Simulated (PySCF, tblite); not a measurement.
**C6H13ClGeO: geometry, infrared bands and NMR shifts**

What infrared bands and NMR shifts should C6H13ClGeO (`CC[C@@H]1CC[C@H](Cl)[GeH2][O]1`) show?

Programs: tblite 0.8.0 and PySCF 2.14.0, with density-fitted response routines of our own. Each step states its level of theory. These are calculated values for one molecule in the gas phase, unless marked as measured. Atoms are numbered from 0 throughout.

### Step 1. Starting geometry

22 atoms, charge 0, multiplicity 1; geometry from: force field or distance geometry start.

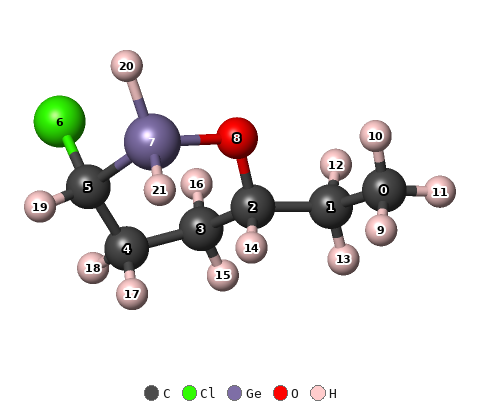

The starting geometry (carbon dark grey, chlorine green, germanium purple, oxygen red, hydrogen pink), atoms numbered.

### Step 2. Relaxing the molecule with GFN2-xTB

The job: settings as JSON, then the geometry in Å.

```
{"job": {"kind": "relax", "xc": "GFN2-xTB", "basis": "xTB"}, "charge": 0, "multiplicity": 1}
C     -3.024200     0.233500     0.317000
C     -1.889800    -0.767800     0.333500
C     -0.537400    -0.132700    -0.055600
C      0.559500    -1.207900    -0.115700
C      1.826500    -0.729200    -0.828400
C      2.507100     0.449700    -0.136600
Cl     3.302600    -0.074900     1.372200
Ge     1.192300     1.810000     0.282400
O     -0.231000     0.878800     0.881100
H     -3.142200     0.675400    -0.692100
H     -2.858100     1.046800     1.052400
H     -3.985800    -0.278900     0.583600
H     -1.808300    -1.201800     1.375400
H     -2.128300    -1.597200    -0.363900
H     -0.690100     0.313000    -1.075900
H      0.181400    -2.104200    -0.645500
H      0.814500    -1.541100     0.927500
H      1.556500    -0.431200    -1.871600
H      2.546900    -1.567200    -0.913100
H      3.289700     0.889600    -0.794500
H      1.707000     2.777100     1.375600
H      0.800900     2.579700    -1.008600
```

Run with:

```
$ OMP_NUM_THREADS=1 python probes_run.py task.json out
```

The driver reads the jobs from task.json and runs them one after another.

Log:

```text
step      E/eV     max force
  0    -817.31056    1.436
  1    -817.44822    0.671
  2    -817.49294    0.338
  3    -817.50727    0.298
  4    -817.51952    0.298
  5    -817.52823    0.274
  6    -817.53839    0.291
  7    -817.54872    0.336
  8    -817.55914    0.249
  9    -817.56686    0.159
 10    -817.57222    0.151
 11    -817.57593    0.129
 12    -817.57894    0.122
 13    -817.58175    0.129
 14    -817.58443    0.131
 15    -817.58689    0.106
 16    -817.58904    0.107
 17    -817.59101    0.088
 18    -817.59297    0.122
 19    -817.59499    0.116
 20    -817.59700    0.110
 21    -817.59898    0.109
 22    -817.60109    0.109
 23    -817.60331    0.124
 24    -817.60530    0.134
 25    -817.60675    0.086
 26    -817.60786    0.072
 27    -817.60888    0.084
 28    -817.60981    0.086
 29    -817.61052    0.065
 30    -817.61103    0.045
 31    -817.61147    0.047
 32    -817.61195    0.065
 33    -817.61246    0.063
 34    -817.61297    0.049
 35    -817.61345    0.059
 36    -817.61390    0.050
 37    -817.61428    0.053
 38    -817.61462    0.048
 39    -817.61493    0.043
 40    -817.61526    0.052
 41    -817.61562    0.069
 42    -817.61599    0.057
 43    -817.61639    0.059
 44    -817.61688    0.061
 45    -817.61752    0.066
 46    -817.61826    0.083
 47    -817.61896    0.066
 48    -817.61949    0.050
 49    -817.61987    0.043
 50    -817.62016    0.044
 51    -817.62044    0.037
 52    -817.62070    0.044
 53    -817.62094    0.035
 54    -817.62115    0.039
 55    -817.62135    0.035
 56    -817.62156    0.036
 57    -817.62177    0.037
 58    -817.62197    0.031
 59    -817.62215    0.031
 60    -817.62232    0.031
 61    -817.62247    0.033
 62    -817.62261    0.032
 63    -817.62273    0.028
 64    -817.62283    0.023
 65    -817.62292    0.025
 66    -817.62304    0.033
 67    -817.62318    0.039
 68    -817.62331    0.028
 69    -817.62342    0.023
 70    -817.62350    0.021
 71    -817.62359    0.032
 72    -817.62368    0.032
 73    -817.62377    0.019
 74    -817.62383    0.017
 75    -817.62388    0.023
 76    -817.62395    0.031
 77    -817.62403    0.028
 78    -817.62411    0.019
 79    -817.62416    0.016
 80    -817.62420    0.020
 81    -817.62425    0.023
 82    -817.62431    0.019
 83    -817.62437    0.016
 84    -817.62443    0.019
 85    -817.62448    0.023
 86    -817.62453    0.026
 87    -817.62459    0.019
 88    -817.62464    0.011
 89    -817.62467    0.013
 90    -817.62470    0.012
 91    -817.62473    0.012
 92    -817.62475    0.010
 93    -817.62477    0.008
```

The steps of the relaxation: (not every step is listed)

| step | energy from step 0 (eV) | largest force (eV/Å) |
| --- | --- | --- |
| 0 | 0.0000 | 1.4360 |
| 1 | -0.1377 | 0.6705 |
| 2 | -0.1824 | 0.3382 |
| 3 | -0.1967 | 0.2977 |
| 4 | -0.2090 | 0.2985 |
| 5 | -0.2177 | 0.2740 |
| 6 | -0.2278 | 0.2908 |
| 7 | -0.2382 | 0.3362 |
| 8 | -0.2486 | 0.2490 |
| 16 | -0.2785 | 0.1072 |
| 24 | -0.2947 | 0.1335 |
| 32 | -0.3014 | 0.0654 |
| 40 | -0.3047 | 0.0517 |
| 48 | -0.3089 | 0.0500 |
| 56 | -0.3110 | 0.0364 |
| 64 | -0.3123 | 0.0232 |
| 72 | -0.3131 | 0.0317 |
| 80 | -0.3136 | 0.0203 |
| 88 | -0.3141 | 0.0112 |
| 89 | -0.3141 | 0.0128 |
| 90 | -0.3141 | 0.0120 |
| 91 | -0.3142 | 0.0117 |
| 92 | -0.3142 | 0.0097 |
| 93 | -0.3142 | 0.0081 |

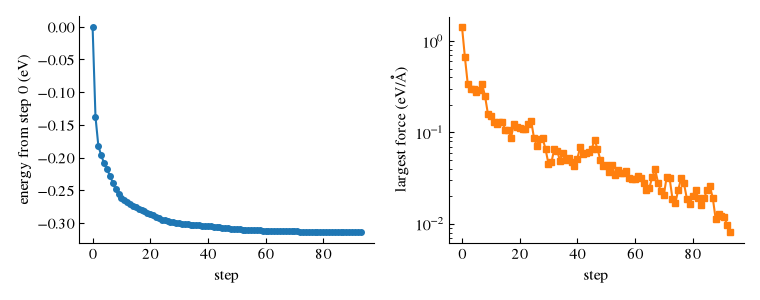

Energy and largest force along the relaxation.

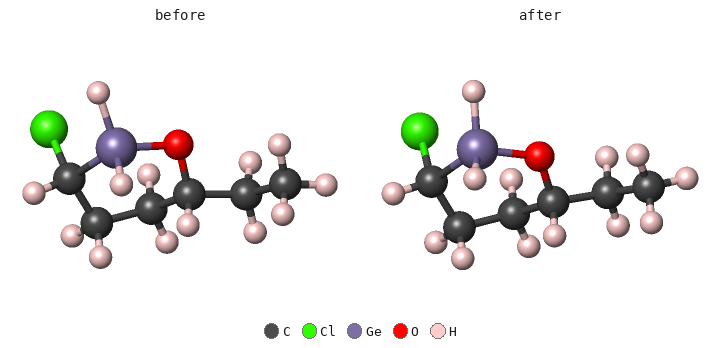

Before and after, at one scale.

Close pairs (by a distance rule), those that changed most:

| bond | before (Å) | after (Å) | change (Å) |
| --- | --- | --- | --- |
| C5–Ge7 | 1.938 | 1.998 | +0.060 |
| Ge7–O8 | 1.803 | 1.745 | -0.059 |
| Ge7–H20 | 1.548 | 1.494 | -0.054 |
| C1–H12 | 1.132 | 1.091 | -0.040 |
| C0–H11 | 1.122 | 1.087 | -0.035 |
| C3–H16 | 1.124 | 1.091 | -0.033 |
| Ge7–H21 | 1.553 | 1.523 | -0.030 |
| C5–H19 | 1.113 | 1.089 | -0.024 |

The final coordinates are the input of the step that follows.

### Step 3. Vibrational analysis with GFN2-xTB

The job: settings as JSON, then the geometry in Å.

```
{"job": {"kind": "ir", "xc": "GFN2-xTB", "basis": "xTB"}, "charge": 0, "multiplicity": 1}
C     -3.030609     0.201363     0.321334
C     -1.851043    -0.756041     0.433759
C     -0.577866    -0.165286    -0.177791
C      0.554657    -1.195962    -0.189480
C      1.819830    -0.699763    -0.890317
C      2.527118     0.414433    -0.134179
Cl     3.116456    -0.175487     1.442306
Ge     1.230502     1.874439     0.287757
O     -0.238691     0.982706     0.587145
H     -3.270232     0.391503    -0.722929
H     -2.785244     1.146671     0.797555
H     -3.907444    -0.218769     0.807707
H     -1.653147    -0.969635     1.485398
H     -2.083879    -1.694835    -0.072765
H     -0.789664     0.138188    -1.214697
H      0.197053    -2.092146    -0.699496
H      0.794061    -1.459826     0.842149
H      1.557052    -0.312223    -1.881680
H      2.506936    -1.539488    -1.028957
H      3.410863     0.736319    -0.683045
H      1.430430     2.595514     1.580925
H      1.032452     2.817711    -0.891549
```

Log:

```text
mode    cm-1     km/mol
  1      51.9      0.60
  2      76.1      0.92
  3      97.1      2.15
  4     147.9      1.36
  5     170.5      1.02
  6     185.0      0.88
  7     235.0      1.77
  8     258.2     11.88
  9     287.9      4.23
 10     360.6      2.32
 11     413.5      7.74
 12     446.1     31.67
 13     468.3     13.01
 14     500.3     34.12
 15     570.3     29.96
 16     588.4      8.61
 17     626.8     70.99
 18     673.0    219.66
 19     690.2     13.96
 20     775.5    196.29
 21     815.5      2.51
 22     867.9      7.76
 23     896.9      8.85
 24     946.3     18.86
 25     976.0     21.49
 26    1011.3     56.11
 27    1061.0      4.22
 28    1086.4     16.64
 29    1103.2      2.74
 30    1115.1      4.30
 31    1135.6      5.85
 32    1143.7     24.29
 33    1173.0      4.94
 34    1199.7      5.66
 35    1244.8      0.92
 36    1259.8      3.67
 37    1277.3      2.09
 38    1323.9     14.32
 39    1339.8      2.52
 40    1342.6      2.13
 41    1354.1      4.78
 42    1408.1      2.77
 43    1462.8      4.21
 44    1468.4      5.65
 45    1472.7      4.54
 46    1497.1      2.77
 47    1503.0      3.37
 48    1824.2    444.39
 49    2043.0    318.72
 50    2839.1     64.96
 51    2921.6     37.63
 52    2950.2     21.71
 53    2960.2     25.76
 54    2973.2     18.37
 55    2984.4     74.15
 56    2988.9      0.82
 57    2993.9     48.15
 58    3029.2     51.69
 59    3038.5     44.32
 60    3052.8     22.03
```

Which atoms move in the most intense modes:

| cm⁻¹ | km/mol | atoms |
| --- | --- | --- |
| 627 | 71.0 | O8 38 %, H20 27 % |
| 673 | 219.7 | H21 45 %, H20 26 %, C5 11 % |
| 776 | 196.3 | H20 51 %, H21 45 % |
| 1011 | 56.1 | H13 18 %, C2 13 %, O8 12 % |
| 1824 | 444.4 | H21 97 % |
| 2043 | 318.7 | H20 97 % |
| 2839 | 65.0 | H14 93 % |
| 2984 | 74.2 | H15 71 %, H16 12 % |

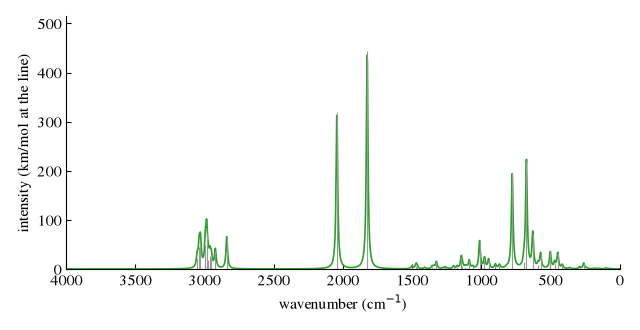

The infrared spectrum from these modes, unscaled. Lines are broadened to a width of 14 cm⁻¹ (Lorentzian).

### Step 4. Shielding tensors: PBE0/pcSseg-1

The job, as its differences from that of step 3:

```diff
@@ -1,2 +1,2 @@
-{"job": {"kind": "ir", "xc": "GFN2-xTB", "basis": "xTB"}, "charge": 0, "multiplicity": 1}
+{"job": {"kind": "nmr", "xc": "PBE0", "basis": "pcSseg-1"}, "charge": 0, "multiplicity": 1}
 C     -3.030609     0.201363     0.321334
```

Level: GIAO PBE0/pcSseg-1 NMR shielding, non-relativistic, gas phase.

Log:

```text
coarse grid: 82128 points
cycle   1  E = -2847.6917344733  dE =  3.990e-01  |g| = 1.141e+00  |ddm| = 4.249e+00
cycle   2  E = -2847.4183334783  dE =  2.734e-01  |g| = 1.632e+00  |ddm| = 2.030e+00
cycle   3  E = -2847.8354362151  dE = -4.171e-01  |g| = 3.074e-01  |ddm| = 1.577e+00
cycle   4  E = -2847.8517664823  dE = -1.633e-02  |g| = 7.606e-02  |ddm| = 2.705e-01
cycle   5  E = -2847.8525365725  dE = -7.701e-04  |g| = 1.271e-02  |ddm| = 6.676e-02
cycle   6  E = -2847.8525640423  dE = -2.747e-05  |g| = 4.785e-03  |ddm| = 1.679e-02
cycle   7  E = -2847.8525689054  dE = -4.863e-06  |g| = 1.353e-03  |ddm| = 5.396e-03
final grid: 173080 points
cycle   8  E = -2847.8525736747  dE =  3.718e-07  |g| = 1.953e-03  |ddm| = 3.840e-03
cycle   9  E = -2847.8525724567  dE =  1.218e-06  |g| = 2.965e-03  |ddm| = 4.661e-03
cycle  10  E = -2847.8525746220  dE = -2.165e-06  |g| = 1.315e-04  |ddm| = 2.796e-03
cycle  11  E = -2847.8525746257  dE = -3.662e-09  |g| = 2.536e-05  |ddm| = 1.409e-04
cycle  12  E = -2847.8525746258  dE = -1.037e-10  |g| = 4.680e-06  |ddm| = 2.070e-05
converged SCF energy = -2847.8525746258

GIAO shielding tensors (ppm)
atom      isotropic    diamagn.    paramagn.     s11        s22        s33       span
  0 C      173.771     244.809     -71.038    159.131    174.528    187.655     28.525
  1 C      149.270     246.987     -97.717    133.389    142.317    172.104     38.716
  2 C      104.430     244.271    -139.841     89.629    102.400    121.260     31.632
  3 C      153.833     248.413     -94.580    136.372    151.696    173.431     37.059
  4 C      149.392     246.961     -97.569    144.227    145.696    158.252     14.025
  5 C      137.319     251.830    -114.511    111.825    132.767    167.364     55.540
  6 Cl     843.080    1146.897    -303.817    635.646    828.612   1064.982    429.335
  7 Ge    1352.740    2754.560   -1401.820   1271.923   1320.606   1465.692    193.769
  8 O      305.053     402.839     -97.786    243.196    319.799    352.165    108.969
  9 H       31.039      28.884       2.155     26.693     28.904     37.519     10.825
 10 H       30.031      29.392       0.638     24.386     31.040     34.666     10.280
 11 H       30.724      26.594       4.131     25.796     27.745     38.631     12.835
 12 H       30.113      31.112      -0.999     25.750     30.923     33.666      7.915
 13 H       30.445      31.067      -0.623     24.865     30.806     35.663     10.797
 14 H       28.330      33.323      -4.993     25.383     27.279     32.329      6.946
 15 H       30.575      32.025      -1.450     24.620     30.259     36.846     12.226
 16 H       29.340      30.832      -1.492     24.937     31.291     31.794      6.857
 17 H       29.559      31.210      -1.651     26.170     27.279     35.230      9.061
 18 H       29.367      29.606      -0.240     23.861     27.753     36.486     12.624
 19 H       28.081      30.336      -2.255     22.437     27.261     34.546     12.110
 20 H       26.835      28.591      -1.756     21.019     21.203     38.284     17.265
 21 H       26.239      28.747      -2.508     19.779     21.048     37.891     18.112
```

Wall time 2.1 min (1 thread of Arm Neoverse N1, shared host); peak memory 1.1 GiB.

Shifts follow as δ = σ(reference) − σ, with reference shieldings (ppm) from runs at the same level and on the same kind of geometry: 1H TMS 31.72, 13C TMS 186.9, 17O H2O 336.1, 73Ge GeMe4 1331, 35Cl HCl 950. The references are single molecules in the gas phase, so shifts against H2O, NH3, PH3, H3PO4 or CFCl3 are not on the usual liquid scales and can be off by tens of ppm. Atoms listed in one row are averaged.

| atoms | environment | σ (ppm) | δ (ppm) |
| --- | --- | --- | --- |
| C2 | sp3 CH bonded to O | 104.4 | 82.5 |
| C5 | sp3 CH bonded to Cl and Ge | 137.3 | 49.6 |
| C1 | sp3 CH2 | 149.3 | 37.7 |
| C4 | sp3 CH2 in a ring | 149.4 | 37.5 |
| C3 | sp3 CH2 in a ring | 153.8 | 33.1 |
| C0 | methyl carbon | 173.8 | 13.2 |
| H21 | hydrogen on a germanium bonded to C, O, in a 6-membered ring | 26.24 | 5.48 |
| H20 | hydrogen on a germanium bonded to C, O, in a 6-membered ring | 26.84 | 4.88 |
| H19 | hydrogen on an sp3 CH bonded to Cl and Ge | 28.08 | 3.64 |
| H14 | hydrogen on an sp3 CH bonded to O | 28.33 | 3.39 |
| H16 | hydrogen on an sp3 CH2 in a ring | 29.34 | 2.38 |
| H18 | hydrogen on an sp3 CH2 in a ring | 29.37 | 2.35 |
| H17 | hydrogen on an sp3 CH2 in a ring | 29.56 | 2.16 |
| H12 | hydrogen on an sp3 CH2 | 30.11 | 1.60 |
| H13 | hydrogen on an sp3 CH2 | 30.44 | 1.27 |
| H15 | hydrogen on an sp3 CH2 in a ring | 30.57 | 1.14 |
| H9, H10, H11 | hydrogen on a methyl carbon | 30.60 | 1.12 |
| Cl6 | chlorine bonded to C | 843 | 107 |
| Ge7 | germanium bonded to C, O, 2 H, in a 6-membered ring | 1353 | -22 |
| O8 | oxygen bonded to C, Ge, in a 6-membered ring | 305.1 | 31.0 |

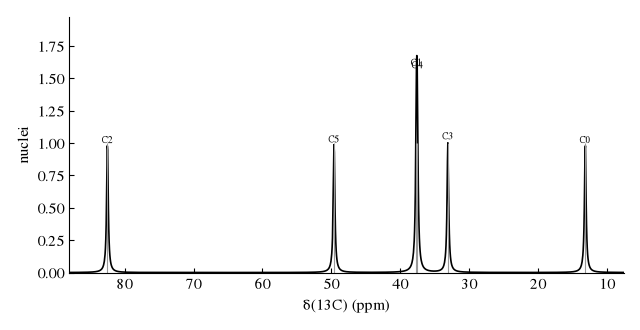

13C lines at the computed shifts, without couplings. Lines are broadened to a width of 0.28 ppm (Lorentzian).

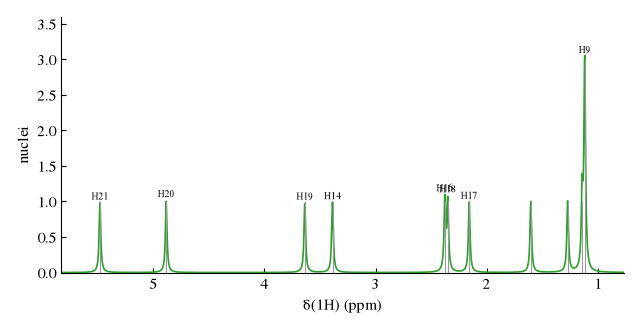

1H lines at the computed shifts, without couplings. Lines are broadened to a width of 0.02 ppm (Lorentzian).

The run also stored atomic charges by several schemes (e):

| atoms | Mulliken | IAO | Hirshfeld | ESP fit |
| --- | --- | --- | --- | --- |
| C0 | -0.25 | -0.42 | -0.12 | -0.23 |
| C1 | -0.22 | -0.25 | -0.07 | -0.04 |
| C2 | 0.02 | 0.10 | 0.04 | 0.30 |
| C3 | -0.18 | -0.28 | -0.08 | -0.33 |
| C4 | -0.15 | -0.26 | -0.08 | 0.03 |
| C5 | -0.50 | -0.34 | -0.07 | -0.36 |
| Cl6 | -0.11 | -0.11 | -0.06 | -0.12 |
| Ge7 | 0.78 | 0.86 | 0.40 | 0.53 |
| O8 | -0.71 | -0.63 | -0.23 | -0.43 |

Mulliken charges:

C0 -0.25; C1 -0.22; C2 0.02; C3 -0.18; C4 -0.15; C5 -0.50; Cl6 -0.11; Ge7 0.78; O8 -0.71; H9 0.10; H10 0.13; H11 0.11; H12 0.12; H13 0.11; H14 0.09; H15 0.12; H16 0.14; H17 0.13; H18 0.14; H19 0.17; H20 0.00; H21 -0.03

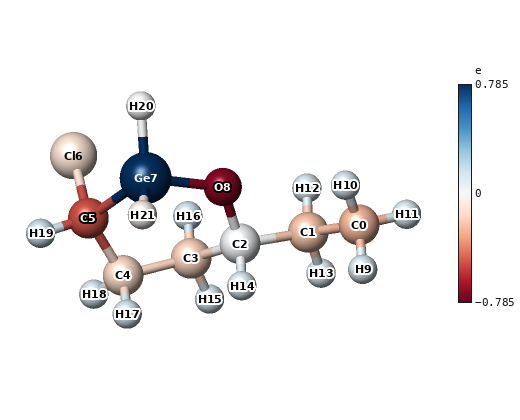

Mulliken charges, as colours on the atoms.

Mayer bond orders: C0–C1 1.07, C1–C2 1.02, C2–C3 1.01, C3–C4 1.04, C4–C5 0.99, C5–Cl6 0.97, C5–Ge7 0.79, Ge7–O8 0.84, O8–C2 0.86.

Ring of atoms C2, C3, C4, C5, Ge7, O8: NICS(0) -1.5, NICS(1) -1.3, NICS(1)zz 4.8 ppm (means of both faces).

### Step 5. Outcome

| quantity | value |
| --- | --- |
| strongest single infrared mode (GFN2-xTB) | 1824 cm⁻¹, 444 km/mol |
| zero-point energy (GFN2-xTB) | 109.7 kcal/mol |
| 13C shifts against TMS (PBE0/pcSseg-1) | 82.5, 49.6, 37.7, 37.5, 33.1, 13.2 ppm |
| 1H shifts against TMS (PBE0/pcSseg-1, means over atoms taken as alike) | 5.48, 4.88, 3.64, 3.39, 2.38, 2.35, 2.16, 1.60, 1.27, 1.14, 1.12 ppm |
| 35Cl shifts against HCl (PBE0/pcSseg-1) | 107 ppm |
| 73Ge shifts against GeMe4 (PBE0/pcSseg-1) | -22 ppm |
| 17O shifts against H2O (PBE0/pcSseg-1) | 31.0 ppm |

In words: The optimisation took 93 steps and gained 0.314 eV; among the close pairs (by a distance rule), C5–Ge7 changed most, from 1.938 to 1.998 Å. All 60 modes are real, so the xTB geometry is a minimum. The strongest single mode, at 1824 cm⁻¹, moves mainly H21. Unscaled tight-binding wavenumbers are off by several per cent, some by more. Its intensities can rank the bands wrongly. The most deshielded carbon is C2 (sp3 CH bonded to O), at 82.5 ppm: deshielded by the electronegative neighbour. At PBE0/pcSseg-1: Shielding is most anisotropic at Cl6 (span 429 ppm, paramagnetic term -304 ppm). Spin-orbit coupling is left out, which matters for shieldings and couplings at and beside the heavy atoms.
